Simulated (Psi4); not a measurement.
**HF/3-21G run of CH5Sb (SMILES [H][Sb]([H])[CH3])**

What is the vertical ionisation energy of CH5Sb at HF/3-21G? 

The calculation is run with Psi4 1.11.

1 further run of the same task is left out (set aside as unsound or not needed).

### Step 1. The structure to begin with

CH5Sb has 7 atoms, charge 0, and is taken as a singlet. As SMILES, `[H][Sb]([H])[CH3]`. The shape comes from GFN2-xTB, which is rough for such elements, and wasn't checked as a minimum.

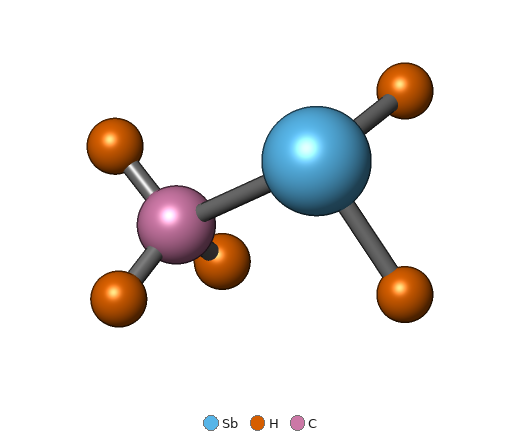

Viewed from a chosen angle; antimony blue, hydrogen orange, carbon pink.

### Step 2. Energy and gradient at HF/3-21G

Contents of ch5sb.xyz:

```xyz
7
CH5Sb
Sb     0.481680     0.855550     1.018360
H      1.866950     0.859560     0.037930
H     -0.182310     2.048230     0.009780
C     -0.424670    -0.735470    -0.124450
H      0.063880    -1.674370     0.109640
H     -0.331280    -0.537570    -1.185660
H     -1.474250    -0.815930     0.134400
```

Contents of job.py:

```python
import psi4

psi4.set_memory('1600 MB')
psi4.set_num_threads(1)
psi4.core.set_output_file('ch5sb.out', False)

with open('ch5sb.xyz') as f:
    atoms = ''.join(f.readlines()[2:])
m = psi4.geometry('0 1\n' + atoms + 'symmetry c1\nno_reorient\nno_com')

psi4.set_options({
    'puream': True,
    'e_convergence': 1e-09,
    'd_convergence': 1e-08,
    'scf_type': 'pk',
})

e_tot, wfn = psi4.gradient('scf/3-21G', molecule=m, return_wfn=True)
psi4.oeprop(wfn, 'QUADRUPOLE', 'MULLIKEN_CHARGES', 'MAYER_INDICES', title='SCF')
print('gradient / Eh bohr^-1')
print(e_tot.np.round(6))
print(f'energy = {wfn.energy():.10f} Eh')
```

On the command line:

```bash
$ python job.py
```

ch5sb.out:

```text
[...]
  Running in c1 symmetry.
[...]
  Nuclear repulsion =  149.718891126024772
[...]
  Multiplicity = 1
[...]
  Nalpha       = 31
  Nbeta        = 31
[...]
    Number of basis functions: 50
[...]
   @RHF iter   1: -6325.96410984694830   -2.94329e+00   1.07841e-02 ADIIS/DIIS
[...]
   @RHF iter  10: -6326.19289819499681    1.81899e-12   2.02100e-09 DIIS
[...]
    Orbital Energies [Eh]
    ---------------------
    Doubly Occupied:
       1A   -1078.927774     2A   -163.927164     3A   -152.773035
       4A   -152.772989     5A   -152.772626     6A    -33.536244
       7A    -28.770664     8A    -28.770512     9A    -28.768687
      10A    -20.677849    11A    -20.677804    12A    -20.676131
      13A    -20.676047    14A    -20.675275    15A    -11.164722
      16A     -6.080003    17A     -4.387699    18A     -4.386792
      19A     -4.380887    20A     -1.721681    21A     -1.720487
      22A     -1.714343    23A     -1.714317    24A     -1.710269
      25A     -0.948178    26A     -0.703678    27A     -0.567301
      28A     -0.565641    29A     -0.446532    30A     -0.428901
      31A     -0.336382
[...]
  @RHF Final Energy: -6326.19289819499681
   => Energetics <=
    Nuclear Repulsion Energy =            149.7188911260247721
    One-Electron Energy =               -9017.0623513054197247
    Two-Electron Energy =                2541.1505619843983368
    Total Energy =                      -6326.1928981949959052
[...]
  -Total Gradient:
     Atom            X                  Y                   Z
    ------   -----------------  -----------------  -----------------
       1       -0.000226025040    -0.000471709210    -0.005642568050
       2       -0.012555113787     0.000944336470     0.001716176193
       3        0.007033411419    -0.010416826987     0.001889932439
       4        0.004436124080     0.007375753506     0.001691658456
       5        0.001439252747     0.000222617307     0.001033681951
       6        0.000434873864     0.000975522438    -0.001861695550
       7       -0.000562524165     0.001370305903     0.001172813209
[...]
 Multipole Moments:
 ------------------------------------------------------------------------------------
     Multipole            Electronic (a.u.)      Nuclear  (a.u.)        Total (a.u.)
 ------------------------------------------------------------------------------------
 L = 1.  Multiply by 2.5417464519 to convert [e a0] to [Debye]
 Dipole X            :        -41.6213327           41.4996140           -0.1217187
 Dipole Y            :        -74.0994942           73.8885750           -0.2109193
 Dipole Z            :        -95.1138604           95.0451928           -0.0686676
 Magnitude           :                                                    0.2530171
 L = 2.  Multiply by 1.3450342976 to convert [e a0^2] to [Debye ang]
 Quadrupole XX       :        -94.2517886           66.8533468          -27.3984417
 Quadrupole XY       :        -90.9605207           90.6926006           -0.2679200
[...]
  Mulliken Charges: (a.u.)
   Center  Symbol    Alpha    Beta     Spin     Total
       1    SB    25.12907 25.12907  0.00000  0.74186
       2     H     0.60000  0.60000  0.00000 -0.19999
       3     H     0.60000  0.60000  0.00000 -0.20000
       4     C     3.50970  3.50970  0.00000 -1.01939
       5     H     0.38890  0.38890  0.00000  0.22219
       6     H     0.38328  0.38328  0.00000  0.23344
       7     H     0.38905  0.38905  0.00000  0.22189
   Total alpha = 31.00000, Total beta = 31.00000, Total charge =  0.00000
  Mayer Bond Indices:
[...]
```

The script printed:

```text
gradient / Eh bohr^-1
[[-0.000226 -0.000472 -0.005643]
 [-0.012555  0.000944  0.001716]
 [ 0.007033 -0.010417  0.00189 ]
 [ 0.004436  0.007376  0.001692]
 [ 0.001439  0.000223  0.001034]
 [ 0.000435  0.000976 -0.001862]
 [-0.000563  0.00137   0.001173]]
energy = -6326.1928981950 Eh
```

It took 3.9 s on 1 thread of AMD EPYC 7R43 (Zen 3), shared host; peak memory 0.19 GiB.

### Step 3. The doublet cation

Contents of run.py:

```python
import psi4

psi4.set_memory(1600000000)
psi4.set_num_threads(1)
psi4.set_output_file('output.dat', False)

mol = psi4.geometry("""
1 2
Sb     0.481680     0.855550     1.018360
H      1.866950     0.859560     0.037930
H     -0.182310     2.048230     0.009780
C     -0.424670    -0.735470    -0.124450
H      0.063880    -1.674370     0.109640
H     -0.331280    -0.537570    -1.185660
H     -1.474250    -0.815930     0.134400
symmetry c1
""")

psi4.set_options({
    'basis': '3-21G',
    'reference': 'uhf',
    'puream': True,
    'e_convergence': 1e-09,
    'd_convergence': 1e-08,
    'scf_type': 'pk',
    'maxiter': 200,
})

e, wfn = psi4.gradient("scf", return_wfn=True)
psi4.oeprop(wfn, "LOWDIN_CHARGES", "WIBERG_LOWDIN_INDICES", "MULLIKEN_CHARGES", title="SCF")
print('gradient / Eh bohr^-1')
print(e.np.round(6))
print(f'energy = {wfn.energy():.10f} Eh')
for k, v in sorted(psi4.core.scalar_variables().items()):
    print(f'{k:45s} {v:18.10f}')
```

On the command line:

```bash
$ python run.py
```

output.dat, cut to the lines that bear on the results:

```text
[...]
  Running in c1 symmetry.
[...]
  Nuclear repulsion =  149.718891126024772
[...]
  Multiplicity = 2
[...]
  Nalpha       = 31
  Nbeta        = 30
[...]
    Number of basis functions: 50
[...]
   @UHF iter   1: -6325.74746930499896   -2.72664e+00   8.85889e-03 ADIIS/DIIS
[...]
   @UHF iter  16: -6325.88285791967974   -1.81899e-12   8.26300e-09 DIIS
[...]
   @S^2 Observed:                7.532764911E-01
[...]
  @UHF Final Energy: -6325.88285791967974
   => Energetics <=
    Nuclear Repulsion Energy =            149.7188911260247721
    One-Electron Energy =               -9000.1094292700108781
    Two-Electron Energy =                2524.5076802243052043
    Total Energy =                      -6325.8828579196797364
  UHF NO Occupations:
  HONO-2 :   29  A 1.9996460
  HONO-1 :   30  A 1.9989009
[...]
 Multipole Moments:
 ------------------------------------------------------------------------------------
     Multipole            Electronic (a.u.)      Nuclear  (a.u.)        Total (a.u.)
 ------------------------------------------------------------------------------------
 L = 1.  Multiply by 2.5417464519 to convert [e a0] to [Debye]
 Dipole X            :          3.4567995           -3.5872724           -0.1304729
 Dipole Y            :          6.1497531           -6.3695246           -0.2197715
 Dipole Z            :          7.6975497           -7.4972772            0.2002725
 Magnitude           :                                                    0.3247026
[...]
  -Total Gradient:
     Atom            X                  Y                   Z
    ------   -----------------  -----------------  -----------------
       1       -0.001563039452    -0.001549652685     0.050175220900
       2       -0.015388476116    -0.001063138013    -0.016171222788
       3        0.007068973057    -0.014073875545    -0.015940235418
       4        0.016224110573     0.027922204064    -0.018194040268
       5        0.001800617551    -0.001206371561     0.001033464241
       6       -0.006251227553    -0.011211876191    -0.002430396452
       7       -0.001890958045     0.001182710011     0.001527209462
[...]
  Mulliken Charges: (a.u.)
   Center  Symbol    Alpha    Beta     Spin     Total
       1    SB    25.33739 24.47803  0.85936  1.18458
       2     H     0.53139  0.52180  0.00959 -0.05319
[...]
```

On the terminal:

```text
gradient / Eh bohr^-1
[[-0.001563 -0.00155   0.050175]
 [-0.015388 -0.001063 -0.016171]
 [ 0.007069 -0.014074 -0.01594 ]
 [ 0.016224  0.027922 -0.018194]
 [ 0.001801 -0.001206  0.001033]
 [-0.006251 -0.011212 -0.00243 ]
 [-0.001891  0.001183  0.001527]]
energy = -6325.8828579197 Eh
CURRENT ENERGY                                  -6325.8828579197
CURRENT REFERENCE ENERGY                        -6325.8828579197
DD SOLVATION ENERGY                                 0.0000000000
HF KINETIC ENERGY                                6342.1871230258
HF POTENTIAL ENERGY                            -12668.0699809455
HF TOTAL ENERGY                                 -6325.8828579197
HF VIRIAL RATIO                                     1.9974292362
NUCLEAR REPULSION ENERGY                          149.7188911260
ONE-ELECTRON ENERGY                             -9000.1094292700
PCM POLARIZATION ENERGY                             0.0000000000
PE ENERGY                                           0.0000000000
SCF ITERATION ENERGY                            -6325.8828579197
SCF ITERATIONS                                     16.0000000000
SCF TOTAL ENERGY                                -6325.8828579197
TWO-ELECTRON ENERGY                              2524.5076802243
```

Wall time 4.2 s (1 thread of AMD EPYC 7R43 (Zen 3), shared host); peak memory 0.19 GiB.

### Step 4. Summary of results

At HF/3-21G:

| quantity | value |
| --- | --- |
| singlet CH5Sb: total energy | -6326.19290 Eh |
| singlet CH5Sb: dipole moment | 0.64 D |
| singlet CH5Sb: HOMO energy | -9.15 eV |
| singlet CH5Sb: LUMO energy | 3.22 eV |
| singlet CH5Sb: HOMO–LUMO gap | 12.38 eV |
| singlet CH5Sb: largest force on an atom | 0.654 eV/Å |
| doublet cation: total energy | -6325.88286 Eh |
| doublet cation: HOMO energy (highest over α and β) | -17.33 eV |
| doublet cation: LUMO energy (lowest over α and β) | -7.74 eV |
| doublet cation: ⟨S²⟩ | 0.753 |
| doublet cation: largest force on an atom | 2.583 eV/Å |
| vertical ionisation energy (to the doublet cation) | 8.437 eV |

What this shows: The vertical ionisation energy comes to 8.44 eV (814 kJ/mol). The largest force (singlet CH5Sb) is 0.65 eV/Å: the shape isn't a stationary point for this species at this level. The negative HOMO energy of the first species, 9.15 eV, lies 0.72 eV above that difference. Relativity is left out (singlet CH5Sb) although the molecule holds a heavy atom. Relativity is left out (doublet cation) although the molecule holds a heavy atom.
